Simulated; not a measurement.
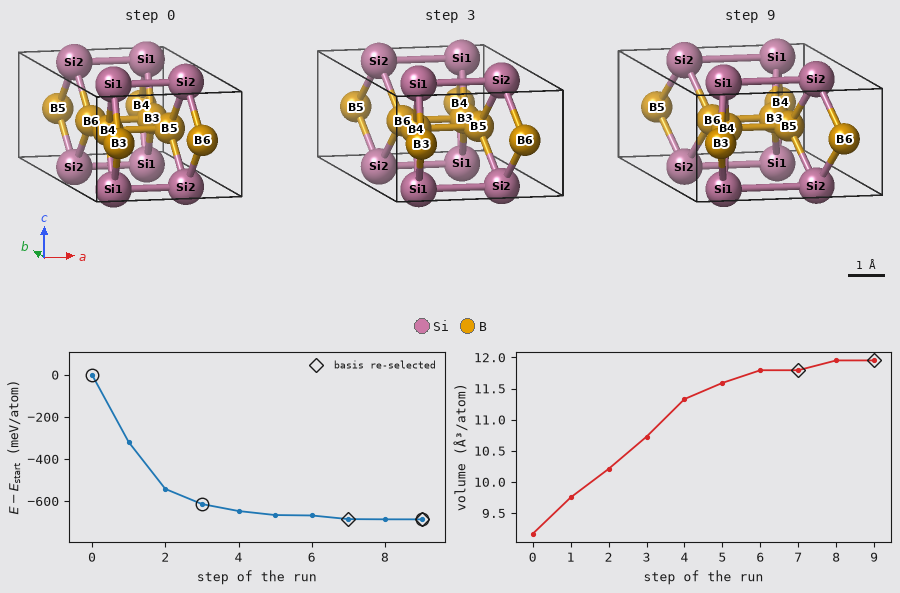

Frames of a relaxation of solid SiB2 (a generated structure, set up in Cmmm) (coarse preliminary run), marked on the history of the run. Style: ball-and-stick. Shown: the conventional cell (2 times the calculation's cell), slightly off an axis. Lengths and directions refer to the drawn axes.

These are results of DFT PBE, scalar-relativistic, plane waves, PAW, not measurements.

Input file:
```yaml
crystal:
  lattice:
    - [2.08575815, -4.44848949, 0.0]
    - [2.08575815, 4.44848949, 0.0]
    - [0.0, 0.0, 2.96453988]
  atoms:
    - { symbol: Si, position: [0.0, 0.5, 0.0] }
    - { symbol: Si, position: [0.5, 0.0, 0.0] }
    - { symbol: B, position: [0.10192005, 0.32163382, 0.5] }
    - { symbol: B, position: [0.89807995, 0.67836618, 0.5] }
    - { symbol: B, position: [0.32163382, 0.10192005, 0.5] }
    - { symbol: B, position: [0.67836618, 0.89807995, 0.5] }
basis:
  ecutwfc: 420
kpoints:
  mp_grid: { grid: [4, 4, 6] }
hamiltonian:
  xc: pbe
scf:
  occupations: { method: gaussian, width: 0.1 }
  lower_state_search: "off"
output:
  forces: true
  stress: true
  eigenvalues: true
relax:
  adjacent_minimum: "off"
  f_tol: 0.04
  max_steps: 70
  cell: { stress_tol: 0.4 }
```

Run as
```bash
dft run input.yaml --threads 1 --pin off --max-ram 2560MiB --backend cpu --events-out ev --progress --plain --runs-dir out
```

Question: What happens along the run?

Answer: After 7 accepted moves (9 points after the start) the energy has fallen by 686 meV per atom. Largest force component: 3.9 eV/Å at the start, 0.02 eV/Å at the end. The pressure goes from 43.05 to 0.05 GPa. The SCF was repeated twice at an unchanged geometry on a basis and grid sized afresh for the cell, which shifted the energy by 17.3 meV per atom at most. The largest moves relative to the cell, 0.28 Å, are those of B3, B4, B5 and B6. B6 goes along [3 −1 0]. Si stays in place. Cell: a 4.172 → 5.350 Å (+28.3 %), b 8.897 → 8.911 Å (+0.2 %), c 2.965 → 3.008 Å (+1.5 %). Volume +30.4 %. Near-neighbour distances that change, for instance: Si1–Si2 2.086 → 2.675 Å, B3–B5 1.955 → 1.650 Å, Si1–B3 1.943 → 2.104 Å, B3–B6 1.767 → 1.789 Å. Among the angles between lasting bonds that change: Si1–B4–Si1 99.4° → 91.3°, B3–Si1–B4 80.6° → 88.7°, B3–Si1–B3 99.4° → 91.3°. The space group stays Cmmm (No. 65). The run took 22 s on 1 thread of Arm Neoverse V1, on a shared host, peak memory 0.33 GiB. Energy changes below include the shifts from bases selected anew. From step 0 to 3: B atoms move most (0.24 Å), volume +17.0 %, energy −614 meV per atom. From step 3 to 9: B atoms move most (0.12 Å), volume +11.4 %, energy −72.7 meV per atom.

```
step  E − E(0), meV/atom  largest force component, eV/Å  pressure, GPa  volume, Å³/atom                      note
   0                0.00                         3.9160          43.05            9.169                          
   1             -319.31                         2.9306          23.80            9.752                          
   2             -541.77                         0.5044          17.64           10.211                          
   3             -613.52                         1.0802           9.29           10.728                          
   4             -646.65                         0.4202           0.69           11.332                          
   5             -665.78                         0.0312           0.59           11.591                          
   6             -667.78                         0.0393           0.11           11.795                          
   7             -685.11                         0.0979           1.13           11.795  same geometry, new basis
   8             -686.08                         0.0203           0.05           11.952                          
   9             -686.23                         0.0203           0.05           11.952  same geometry, new basis
```
